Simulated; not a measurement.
# B2Se: what a guessed cell relaxes into, part 2 of 3

Aim: relax a trial structure of B2Se and see where it ends.

DFT PBE, scalar-relativistic, plane waves, PAW.

## 3. Coarse relaxation

Input file input.yaml:

```yaml
crystal:
  lattice:
    - [0.0, 3.58082472, 3.58082472]
    - [3.58082472, 0.0, 3.58082472]
    - [3.58082472, 3.58082472, 0.0]
  atoms:
    - { symbol: B, position: [0.125, 0.125, 0.125] }
    - { symbol: B, position: [0.625, 0.125, 0.125] }
    - { symbol: B, position: [0.125, 0.125, 0.625] }
    - { symbol: B, position: [0.125, 0.625, 0.125] }
    - { symbol: Se, position: [0.5, 0.5, 0.5] }
    - { symbol: Se, position: [0.75, 0.75, 0.75] }
basis:
  ecutwfc: 420
kpoints:
  mp_grid: { grid: [4, 4, 4] }
hamiltonian:
  xc: pbe
scf:
  occupations: { method: gaussian, width: 0.1 }
  lower_state_search: "off"
output:
  forces: true
  stress: true
  eigenvalues: true
relax:
  adjacent_minimum: "off"
  f_tol: 0.04
  max_steps: 70
  cell: { stress_tol: 0.4 }
```

Started as:

```sh
$ dft run input.yaml --threads 1 --pin off --max-ram 2560MiB --backend cpu --events-out ev --progress --plain --runs-dir out
```

Log:

```text
Warning: RAYON_NUM_THREADS=1 ignored (pool sized by the plan → 1); use --threads N
Engine: dft, aarch64-unknown-linux-gnu
Pseudopotentials: kind: paw
Pseudopotential: B, paw, valence charge 3, recommended cutoff 420 eV (normal), B.paw
Pseudopotential: Se, paw, valence charge 16, recommended cutoff 420 eV (normal), Se.paw
Functional definition: PBE
  parameter kappa = 0.804
  parameter beta = 0.06672455060314922
  exchange = pbe_x(kappa = kappa, mu = beta*pi^2/3)
  correlation = pbe_c(beta = beta)
Crystal: 6 atoms, lattice volume = 91.829 Å³
Basis set: ecut = 420 eV, 1807 PW (Γ), exchange–correlation on 72×72×72 points (8 copies of the dense FFT grid, shifted against one another)
Bands: 28, of which v1, the nominal top of the filled ones, is band 22 counted from 1 (21 counted from 0)
Symmetry: 48 space group operations
Space group: Fd-3m (ITA 227), of the structure as read, at distance tolerance 4.5e-5 Å
k-points: 8 of 64
Non-local potential: B, projectors of the file, l = 0: 2, l = 1: 2, l = 2: 1
Non-local potential: Se, projectors of the file, l = 0: 2, l = 1: 2, l = 2: 3, l = 3: 1
PAW form: soft (Blöchl's): semilocal exchange-correlation on the pseudo side does not see the compensation charge
PAW one-centre angular grid: B, 110 points (default); XC on 64 Gauss nodes
PAW one-centre angular grid: Se, 590 points (default); XC on 64 Gauss nodes
Initial density: superposition of atomic densities (neutral atoms: chi_scale 0, normalization atom), corrected by the library's trained network
Initial wavefunctions: pseudopotential atomic-orbital guess
Functional: x = pbe(κ = 0.804, μ = 0.2195149727645171), c = pbe(β = 0.06672455060314922)
SCF iter   1: F=—  HF=-11547.955472 eV  |F-HF|=—  |Δ(HF+E_count)|=         —  Δρ=3.37e-3  dr2=1.77e-2  ethr=1.77e-3  ⟨swp⟩=5.0  Hψ=801  notcnv=0
preconditioner: auto → none  [insulator: Δε(μ)=0.139 eV  Ē_g=7.011 eV  σ=0.100 eV  W_gap=0.64  n_scr=14 (ndim 8)  ℏωp=19.0 eV  f_vac=0.000  D(μ)=2.06/eV (n_scr^D=14)  ε∞_Penn≈8.3]
SCF iter   2: F=—  HF=-11547.952902 eV  |F-HF|=—  |Δ(HF+E_count)|=   2.57e-3  Δρ=1.59e-3  dr2=3.72e-3  ethr=4.02e-5  ⟨swp⟩=1.0  Hψ=288  notcnv=0
SCF iter   3: F=—  HF=-11547.952596 eV  |F-HF|=—  |Δ(HF+E_count)|=   3.06e-4  Δρ=1.17e-4  dr2=5.44e-6  ethr=8.45e-6  ⟨swp⟩=1.9  Hψ=252  notcnv=0
SCF iter   4: F=—  HF=-11547.952596 eV  |F-HF|=—  |Δ(HF+E_count)|=   2.07e-7  Δρ=5.92e-5  dr2=1.94e-6  ethr=1.24e-8  ⟨swp⟩=2.0  Hψ=394  notcnv=0
iter 5 did not close the SCF: its close was put off for the readings that it lacked (scf_convergence_deferred on its scf_iter line)
SCF iter   5: F=-11547.952599 eV  HF=-11547.952599 eV  |F-HF|=1.27e-7  |Δ(HF+E_count)|=   2.93e-6  Δρ=1.20e-5  dr2=4.84e-8  ethr=4.40e-9  ⟨swp⟩=2.0  Hψ=296  notcnv=0
SCF iter   6: F=-11547.952599 eV  HF=-11547.952599 eV  |F-HF|=1.26e-9  |Δ(HF+E_count)|=   1.47e-7  Δρ=9.62e-7  dr2=1.13e-9  ethr=1.10e-10  ⟨swp⟩=4.8  Hψ=849  notcnv=0
SCF 1 converged in 6 iterations: F = -11547.952599 eV  dr2 = 1.13e-9
relax step   1: F+E_penalty+E_count = -11547.95259900 eV  Δ(F+E_penalty+E_count) = +0.000e0 eV  max|allowed force component| = 3.084e-18 eV/Å  Δτ_max = 0.0000 Å  P = -13.571 GPa  Ω = 91.829 Å³  (6 SCF iters, dr2 threshold 1.00e-7 eV, accepted)
Crystal: 6 atoms, lattice volume = 79.043 Å³
Basis set: ecut = 420 eV, 1471 PW (Γ), exchange–correlation on 72×72×72 points (8 copies of the dense FFT grid, shifted against one another)
Initial density: handed on by an earlier stage of this run
Initial wavefunctions: those handed on with the density
iter 1 solved again at ethr=1.60e-3 eV; its pass at ethr=3.10e-3 eV (dr2=7.05e-1 eV) is discarded
SCF iter   1: F=—  HF=-11549.092694 eV  |F-HF|=—  |Δ(HF+E_count)|=         —  Δρ=1.79e-2  dr2=7.04e-1  ethr=1.60e-3  ⟨swp⟩=1.0  Hψ=1169  notcnv=0
preconditioner: auto → Kerker (q_TF=auto, 2.475 Å⁻¹)  [metal: Δε(μ)=0.095 eV  Ē_g=7.651 eV  σ=0.100 eV  W_gap=0.46  n_scr=14 (ndim 8)  ℏωp=20.5 eV  f_vac=0.000  D(μ)=3.66/eV (n_scr^D=26)]
SCF iter   2: F=—  HF=-11549.009199 eV  |F-HF|=—  |Δ(HF+E_count)|=   8.35e-2  Δρ=1.01e-2  dr2=2.42e-1  ethr=1.60e-3  ⟨swp⟩=1.0  Hψ=224  notcnv=0
SCF iter   3: F=—  HF=-11548.968550 eV  |F-HF|=—  |Δ(HF+E_count)|=   4.06e-2  Δρ=1.23e-3  dr2=6.92e-4  ethr=5.49e-4  ⟨swp⟩=2.0  Hψ=280  notcnv=0
SCF iter   4: F=—  HF=-11548.968368 eV  |F-HF|=—  |Δ(HF+E_count)|=   1.82e-4  Δρ=6.99e-4  dr2=2.07e-4  ethr=1.57e-6  ⟨swp⟩=2.0  Hψ=433  notcnv=0
SCF iter   5: F=—  HF=-11548.968360 eV  |F-HF|=—  |Δ(HF+E_count)|=   7.46e-6  Δρ=1.77e-4  dr2=2.87e-5  ethr=4.71e-7  ⟨swp⟩=2.1  Hψ=310  notcnv=0
SCF iter   6: F=—  HF=-11548.968357 eV  |F-HF|=—  |Δ(HF+E_count)|=   3.54e-6  Δρ=2.98e-5  dr2=1.07e-6  ethr=6.53e-8  ⟨swp⟩=1.2  Hψ=226  notcnv=0
SCF iter   7: F=-11548.968357 eV  HF=-11548.968357 eV  |F-HF|=2.09e-9  |Δ(HF+E_count)|=   2.21e-7  Δρ=3.64e-6  dr2=9.96e-9  ethr=1.36e-9  ⟨swp⟩=4.0  Hψ=721  notcnv=0
SCF 2 converged in 7 iterations: F = -11548.968357 eV  dr2 = 9.96e-9
relax step   2: F+E_penalty+E_count = -11548.96835665 eV  Δ(F+E_penalty+E_count) = -1.016e0 eV  max|allowed force component| = 2.525e-17 eV/Å  Δτ_max = 0.0000 Å  P = -10.711 GPa  Ω = 79.043 Å³  energy of the carried Pulay correction = +4.860e-3 eV  (7 SCF iters, dr2 threshold 6.00e-7 eV, accepted)
Crystal: 6 atoms, lattice volume = 67.503 Å³
Basis set: ecut = 420 eV, 1363 PW (Γ), exchange–correlation on 72×72×72 points (8 copies of the dense FFT grid, shifted against one another)
iter 1 solved again at ethr=1.88e-3 eV; its pass at ethr=3.10e-3 eV (dr2=8.28e-1 eV) is discarded
SCF iter   1: F=—  HF=-11549.684434 eV  |F-HF|=—  |Δ(HF+E_count)|=         —  Δρ=2.20e-2  dr2=8.27e-1  ethr=1.88e-3  ⟨swp⟩=1.0  Hψ=1208  notcnv=0
preconditioner: auto → Kerker (q_TF=auto, 2.540 Å⁻¹)  [metal: Δε(μ)=0.086 eV  Ē_g=8.538 eV  σ=0.100 eV  W_gap=0.45  n_scr=14 (ndim 8)  ℏωp=22.1 eV  f_vac=0.000  D(μ)=6.48/eV (n_scr^D=64)]
SCF iter   2: F=—  HF=-11549.586122 eV  |F-HF|=—  |Δ(HF+E_count)|=   9.83e-2  Δρ=1.34e-2  dr2=3.27e-1  ethr=1.88e-3  ⟨swp⟩=1.0  Hψ=224  notcnv=0
preconditioner: auto → none  [insulator: Δε(μ)=0.151 eV  Ē_g=8.555 eV  σ=0.100 eV  W_gap=0.71  n_scr=14 (ndim 8)  ℏωp=22.1 eV  f_vac=0.000  D(μ)=4.99/eV (n_scr^D=58)  ε∞_Penn≈7.7]
SCF iter   3: F=—  HF=-11549.516967 eV  |F-HF|=—  |Δ(HF+E_count)|=   6.92e-2  Δρ=1.85e-3  dr2=5.92e-3  ethr=7.44e-4  ⟨swp⟩=2.0  Hψ=285  notcnv=0
SCF iter   4: F=—  HF=-11549.515326 eV  |F-HF|=—  |Δ(HF+E_count)|=   1.64e-3  Δρ=5.62e-4  dr2=2.78e-4  ethr=1.34e-5  ⟨swp⟩=2.0  Hψ=409  notcnv=0
SCF iter   5: F=—  HF=-11549.515288 eV  |F-HF|=—  |Δ(HF+E_count)|=   3.76e-5  Δρ=1.15e-4  dr2=2.38e-5  ethr=6.33e-7  ⟨swp⟩=2.9  Hψ=410  notcnv=0
SCF iter   6: F=-11549.515282 eV  HF=-11549.515283 eV  |F-HF|=3.11e-7  |Δ(HF+E_count)|=   5.40e-6  Δρ=1.58e-5  dr2=3.75e-7  ethr=1.36e-9  ⟨swp⟩=3.4  Hψ=769  notcnv=0
SCF 3 converged in 6 iterations: F = -11549.515282 eV  dr2 = 3.75e-7
relax step   3: F+E_penalty+E_count = -11549.51528238 eV  Δ(F+E_penalty+E_count) = -5.469e-1 eV  max|allowed force component| = 1.841e-17 eV/Å  Δτ_max = 0.0000 Å  P = -3.506 GPa  Ω = 67.503 Å³  energy of the carried Pulay correction = +9.920e-3 eV  (6 SCF iters, dr2 threshold 6.00e-7 eV, accepted)
Crystal: 6 atoms, lattice volume = 63.036 Å³
Basis set: ecut = 420 eV, 1243 PW (Γ), exchange–correlation on 72×72×72 points (8 copies of the dense FFT grid, shifted against one another)
iter 1 solved again at ethr=3.71e-4 eV; its pass at ethr=3.10e-3 eV (dr2=1.63e-1 eV) is discarded
SCF iter   1: F=—  HF=-11549.568030 eV  |F-HF|=—  |Δ(HF+E_count)|=         —  Δρ=1.03e-2  dr2=1.63e-1  ethr=3.71e-4  ⟨swp⟩=1.0  Hψ=1170  notcnv=0
preconditioner: auto → none  [insulator: Δε(μ)=0.255 eV  Ē_g=9.009 eV  σ=0.100 eV  W_gap=0.83  n_scr=14 (ndim 8)  ℏωp=22.9 eV  f_vac=0.000  D(μ)=3.62/eV (n_scr^D=26)  ε∞_Penn≈7.5]
SCF iter   2: F=—  HF=-11549.535830 eV  |F-HF|=—  |Δ(HF+E_count)|=   3.22e-2  Δρ=4.54e-3  dr2=2.99e-2  ethr=3.71e-4  ⟨swp⟩=1.9  Hψ=246  notcnv=0
SCF iter   3: F=—  HF=-11549.528660 eV  |F-HF|=—  |Δ(HF+E_count)|=   7.17e-3  Δρ=3.57e-4  dr2=5.47e-5  ethr=6.78e-5  ⟨swp⟩=2.0  Hψ=260  notcnv=0
SCF iter   4: F=—  HF=-11549.528677 eV  |F-HF|=—  |Δ(HF+E_count)|=   1.61e-5  Δρ=7.40e-5  dr2=1.66e-6  ethr=1.24e-7  ⟨swp⟩=2.0  Hψ=403  notcnv=0
iter 5 did not close the SCF: its close was put off for the readings that it lacked (scf_convergence_deferred on its scf_iter line)
SCF iter   5: F=-11549.528674 eV  HF=-11549.528674 eV  |F-HF|=6.60e-8  |Δ(HF+E_count)|=   2.38e-6  Δρ=1.79e-5  dr2=8.76e-8  ethr=3.77e-9  ⟨swp⟩=2.0  Hψ=403  notcnv=0
SCF iter   6: F=-11549.528674 eV  HF=-11549.528674 eV  |F-HF|=5.39e-9  |Δ(HF+E_count)|=   8.97e-8  Δρ=4.14e-6  dr2=2.55e-9  ethr=1.99e-10  ⟨swp⟩=1.8  Hψ=620  notcnv=0
SCF 4 converged in 6 iterations: F = -11549.528674 eV  dr2 = 2.55e-9
relax step   4: F+E_penalty+E_count = -11549.52867426 eV  Δ(F+E_penalty+E_count) = -1.339e-2 eV  max|allowed force component| = 2.486e-17 eV/Å  Δτ_max = 0.0000 Å  P = +3.234 GPa  Ω = 63.036 Å³  energy of the carried Pulay correction = +1.208e-2 eV  (6 SCF iters, dr2 threshold 6.00e-7 eV, accepted)
Crystal: 6 atoms, lattice volume = 64.842 Å³
iter 1 solved again at ethr=7.58e-5 eV; its pass at ethr=3.10e-3 eV (dr2=3.34e-2 eV) is discarded
SCF iter   1: F=—  HF=-11549.553805 eV  |F-HF|=—  |Δ(HF+E_count)|=         —  Δρ=4.57e-3  dr2=3.34e-2  ethr=7.58e-5  ⟨swp⟩=1.0  Hψ=1128  notcnv=0
preconditioner: auto → none  [insulator: Δε(μ)=0.203 eV  Ē_g=8.862 eV  σ=0.100 eV  W_gap=0.69  n_scr=14 (ndim 8)  ℏωp=22.6 eV  f_vac=0.000  D(μ)=3.40/eV (n_scr^D=26)  ε∞_Penn≈7.5]
SCF iter   2: F=—  HF=-11549.547842 eV  |F-HF|=—  |Δ(HF+E_count)|=   5.96e-3  Δρ=2.20e-3  dr2=7.40e-3  ethr=7.58e-5  ⟨swp⟩=1.1  Hψ=228  notcnv=0
SCF iter   3: F=—  HF=-11549.546125 eV  |F-HF|=—  |Δ(HF+E_count)|=   1.72e-3  Δρ=1.76e-4  dr2=2.09e-5  ethr=1.68e-5  ⟨swp⟩=2.0  Hψ=248  notcnv=0
SCF iter   4: F=—  HF=-11549.546122 eV  |F-HF|=—  |Δ(HF+E_count)|=   2.76e-6  Δρ=3.13e-5  dr2=3.62e-7  ethr=4.75e-8  ⟨swp⟩=2.0  Hψ=403  notcnv=0
iter 5 did not close the SCF: its close was put off for the readings that it lacked (scf_convergence_deferred on its scf_iter line)
SCF iter   5: F=-11549.546122 eV  HF=-11549.546122 eV  |F-HF|=3.55e-8  |Δ(HF+E_count)|=   7.28e-7  Δρ=1.02e-5  dr2=1.66e-8  ethr=8.22e-10  ⟨swp⟩=2.0  Hψ=404  notcnv=0
SCF iter   6: F=-11549.546122 eV  HF=-11549.546122 eV  |F-HF|=3.17e-10  |Δ(HF+E_count)|=   3.73e-8  Δρ=9.81e-7  dr2=1.64e-10  ethr=3.77e-11  ⟨swp⟩=1.9  Hψ=635  notcnv=0
SCF 5 converged in 6 iterations: F = -11549.546122 eV  dr2 = 1.64e-10
relax step   5: F+E_penalty+E_count = -11549.54612175 eV  Δ(F+E_penalty+E_count) = -1.745e-2 eV  max|allowed force component| = 3.325e-17 eV/Å  Δτ_max = 0.0000 Å  P = +0.116 GPa  Ω = 64.842 Å³  energy of the carried Pulay correction = +1.119e-2 eV  (6 SCF iters, dr2 threshold 6.00e-7 eV, accepted)
Basis set: ecut = 420 eV, 1243 PW (Γ), exchange–correlation on 64×64×64 points (8 copies of the dense FFT grid, shifted against one another)
Initial wavefunctions: pseudopotential atomic-orbital guess (no wavefunctions were taken with the density)
iter 1 solved again at ethr=1.22e-8 eV; its pass at ethr=3.10e-3 eV (dr2=5.38e-6 eV) is discarded
SCF iter   1: F=—  HF=-11549.539863 eV  |F-HF|=—  |Δ(HF+E_count)|=         —  Δρ=2.51e-4  dr2=4.39e-6  ethr=1.22e-8  ⟨swp⟩=2.9  Hψ=1463  notcnv=0
preconditioner: auto → none  [insulator: Δε(μ)=0.264 eV  Ē_g=8.849 eV  σ=0.100 eV  W_gap=0.76  n_scr=14 (ndim 8)  ℏωp=22.6 eV  f_vac=0.000  D(μ)=3.51/eV (n_scr^D=26)  ε∞_Penn≈7.5]
SCF iter   2: F=—  HF=-11549.539893 eV  |F-HF|=—  |Δ(HF+E_count)|=   3.01e-5  Δρ=1.29e-4  dr2=1.12e-6  ethr=9.97e-9  ⟨swp⟩=2.0  Hψ=403  notcnv=0
SCF iter   3: F=—  HF=-11549.539901 eV  |F-HF|=—  |Δ(HF+E_count)|=   7.99e-6  Δρ=3.43e-5  dr2=8.46e-8  ethr=2.54e-9  ⟨swp⟩=2.0  Hψ=312  notcnv=0
iter 4 did not close the SCF: its close was put off for the readings that it lacked (scf_convergence_deferred on its scf_iter line)
SCF iter   4: F=-11549.539902 eV  HF=-11549.539902 eV  |F-HF|=1.19e-9  |Δ(HF+E_count)|=   6.02e-7  Δρ=2.29e-6  dr2=2.79e-9  ethr=1.92e-10  ⟨swp⟩=2.2  Hψ=342  notcnv=0
iter 5 did not close the SCF: its close was put off for the readings that it lacked (scf_convergence_deferred on its scf_iter line)
SCF iter   5: F=-11549.539902 eV  HF=-11549.539902 eV  |F-HF|=9.09e-12  |Δ(HF+E_count)|=  2.18e-11  Δρ=1.54e-7  dr2=1.72e-11  ethr=6.33e-12  ⟨swp⟩=2.4  Hψ=341  notcnv=0
SCF iter   6: F=-11549.539902 eV  HF=-11549.539902 eV  |F-HF|=0.00e0  |Δ(HF+E_count)|=  3.64e-12  Δρ=1.84e-8  dr2=1.17e-13  ethr=1.00e-12  ⟨swp⟩=2.0  Hψ=543  notcnv=0
SCF 6 converged in 6 iterations: F = -11549.539902 eV  dr2 = 1.17e-13
relax step   6: F+E_penalty+E_count = -11549.53990203 eV  Δ(F+E_penalty+E_count) = +6.220e-3 eV  max|allowed force component| = 3.286e-17 eV/Å  Δτ_max = 0.0000 Å  P = +0.068 GPa  Ω = 64.842 Å³  stress off target by 6.82e-2 GPa  SCF on the basis re-selected at this cell (its energy is not comparable with the rows above)  (6 SCF iters)
basis re-selected at this cell: Δ(F+E_penalty+E_count) = +6.220e-3 eV, ΔP = -0.048 GPa vs the last step (what re-selecting the basis moved, of the pressure what is left beyond the Pulay correction that the steps carried, after the strain that the cell walked since its last selection, with what the two solves' SCF thresholds leave and, on support functions, any second-order correction that the steps lacked; it is no measure of the basis error at this ecutwfc). The dense FFT grid was sized anew with the basis: this SCF ran on 32×32×32 points, the steps before it on 36×36×36, so part of this shift can come from that change (see relax.cell in the input reference). This SCF's stress stands 6.82e-2 GPa from its target on what of the cell is left free (relax.cell.stress_tol is 4.00e-1 GPa) and its largest allowed force component is 3.29e-17 eV/Å (relax.f_tol is 4.00e-2 eV/Å): within both
SCF converged after 6 iterations
Free energy (F): -11549.539902 eV
Harris-Foulkes:  -11549.539902 eV  (|F-HF|=0.00e0)
Internal energy: -11549.522325 eV  (E = F + TS)
E sigma→0 (E₀):  -11549.531114 eV
Entropy (-TS):   -0.017577 eV (-2.929 meV/atom)
Fermi energy:    12.687202 eV
--- Per-component energies (eV) ---
  E_band       = -589.101120
  E_kinetic    = 399.683518
  E_local      = -4570.164404  (includes V_loc(G=0)·N_el)
  E_nonlocal   = -1131.602605
  E_hartree    = 2316.457980
  E_xc         = -330.432240
  E_vxc        = -340.848888  (∫ρ·V_xc dr)
  E_paw        = -4139.345230  (= ΣΔE_a)
  E_vpaw       = 420.916507  (= ΣTr[D̂ρ^β])
  E_aug_tail   = -0.001224  (compensation charges beyond the density's cutoff)
  E_ewald      = -4094.118121
  E_smearing   = -0.017577  (= −TS)
  E_closure    = -0.000000  (closes the sum)
  Σ components = -11549.539902   (vs F -11549.539902, Δ=0.00e0)
--- Forces (eV/Å), atoms counted from 1 ---
  atom   1  B      0.00000000    -0.00000000     0.00000000
  atom   2  B     -0.00000000    -0.00000000     0.00000000
  atom   3  B      0.00000000    -0.00000000    -0.00000000
  atom   4  B      0.00000000     0.00000000     0.00000000
  atom   5  Se    -0.00000000    -0.00000000    -0.00000000
  atom   6  Se     0.00000000     0.00000000     0.00000000
  max |Σ_I F_I| component: 1.73e-18 eV/Å
--- Stress (GPa, compression-positive) ---
        0.068199      -0.000000      -0.000000
       -0.000000       0.068199      -0.000000
       -0.000000      -0.000000       0.068199
  P = ⅓ Tr σ = 0.0682 GPa (0.682 kbar)
--- Band table (eV; the first three rows and the last of 8) ---
  k-point 0: bands = ["-36.6718", "-36.6718", "-36.6718", "-36.6663", "-36.6663", "-36.6548", "-36.6548", "-36.6537", "-36.6537", "-36.6537", "-5.0686", "1.0245", "4.4454", "6.5129", "6.5129", "6.5129", "6.9915", "7.0178", "7.0178", "7.0178", "10.5509", "10.5509", "10.5509", "10.5702", "10.5702", "17.1006", "17.1006", "17.1006"]
  k-point 1: bands = ["-36.6727", "-36.6727", "-36.6708", "-36.6649", "-36.6649", "-36.6564", "-36.6564", "-36.6546", "-36.6525", "-36.6525", "-4.5525", "-0.0320", "2.8121", "5.6557", "5.6557", "5.7996", "7.1263", "7.5898", "7.5898", "9.6571", "9.6571", "11.1514", "12.9422", "13.7660", "13.7660", "14.3360", "15.9582", "15.9582"]
  k-point 2: bands = ["-36.6733", "-36.6733", "-36.6697", "-36.6639", "-36.6639", "-36.6573", "-36.6573", "-36.6557", "-36.6519", "-36.6519", "-3.6369", "-1.5687", "2.1294", "5.1782", "5.3687", "5.3687", "6.9627", "6.9627", "9.7372", "10.6806", "12.5369", "12.5369", "12.5408", "12.5408", "14.5264", "16.3789", "16.3789", "17.1653"]
  k-point 7: bands = ["-36.6746", "-36.6746", "-36.6638", "-36.6638", "-36.6607", "-36.6607", "-36.6594", "-36.6594", "-36.6506", "-36.6506", "-2.3952", "-2.3952", "1.6292", "1.6292", "6.7310", "6.7310", "6.9567", "6.9567", "12.6374", "12.6374", "12.9016", "12.9016", "13.4187", "13.4187", "13.7884", "13.7884", "16.6965", "16.6965"]
--- Relaxed structure (5 steps of the walk, 5 accepted, 1 SCFs on fresh bases) ---
  F+E_penalty+E_count = -11549.53990203 eV   max|allowed force component| = 3.286e-17 eV/Å   (the final SCF, on the basis selected at the relaxed cell)
  cell:  # Å, volume = 64.8425 Å³
    - [-3.821529107167335e-34, 3.1886721081060863, 3.1886721081060863]
    - [3.1886721081060863, 1.1464587156510721e-33, 3.1886721081060863]
    - [3.1886721081060863, 3.1886721081060863, 7.643058049343387e-34]
  atoms:
    - { symbol: B, position: [0.12499999999999999, 0.12499999999999999, 0.12499999999999999] }
    - { symbol: B, position: [0.6249999999999998, 0.125, 0.125] }
    - { symbol: B, position: [0.12499999999999999, 0.12499999999999999, 0.6249999999999998] }
    - { symbol: B, position: [0.125, 0.6249999999999998, 0.125] }
    - { symbol: Se, position: [0.49999999999999994, 0.49999999999999994, 0.49999999999999994] }
    - { symbol: Se, position: [0.75, 0.75, 0.75] }
```

Run time: 15 s. Hardware: 1 thread of Arm Neoverse N1, shared host; peak memory 0.34 GiB.

The steps of the relaxation:

| step | E - E(step 1) (eV/cell) | largest force component (eV/Å) | pressure (GPa) | volume (Å³) |
| --- | --- | --- | --- | --- |
| 1 | 0.0000 | 0.0000 | -13.57 | 91.83 |
| 2 | -1.0158 | 0.0000 | -10.71 | 79.04 |
| 3 | -1.5627 | 0.0000 | -3.51 | 67.50 |
| 4 | -1.5761 | 0.0000 | 3.23 | 63.04 |
| 5 | -1.5935 | 0.0000 | 0.12 | 64.84 |
| 6 | -1.5873 | 0.0000 | 0.07 | 64.84 |

Step 1 is the start. Step 6 repeats the geometry before it on a plane-wave basis chosen anew for that cell, so its energy need not be comparable with the rows above.

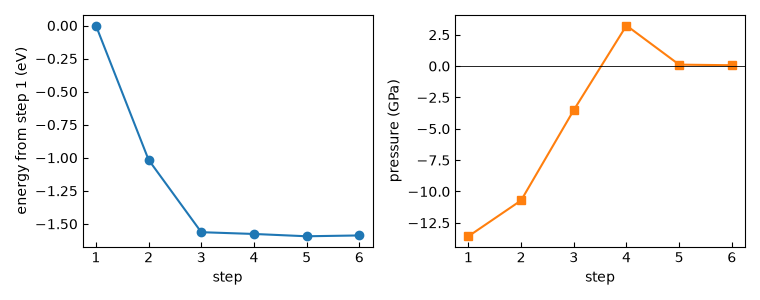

Energy and pressure along the relaxation.

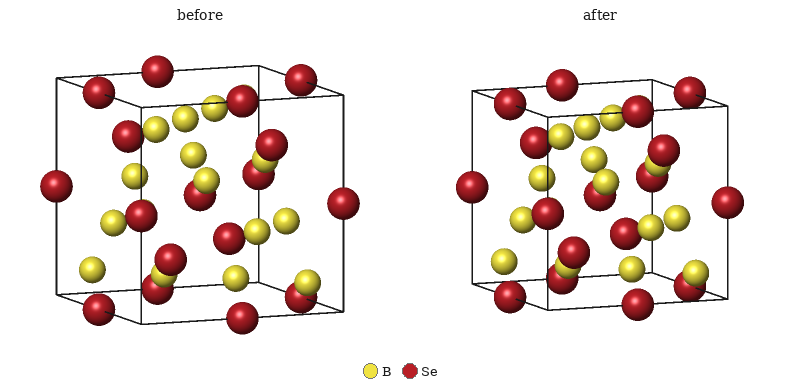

The structure before (left) and after (right) the relaxation, drawn at the same scale.

Lengths and angles in the start's conventional setting:

|  | before | after | change |
| --- | --- | --- | --- |
| a (Å) | 7.162 | 6.377 | -11.0 % |
| b (Å) | 7.162 | 6.377 | -11.0 % |
| c (Å) | 7.162 | 6.377 | -11.0 % |
| volume (Å³/atom) | 15.30 | 10.81 | -29.4 % |
| shortest distance (Å) | 2.532 | 2.255 | -11.0 % |
| space group (0.01 Å) | Fd-3m | Fd-3m | same |

Forces and stress were held to the start's 48 operations: a distortion of lower symmetry was not tested.

[end of part 2 of 3]
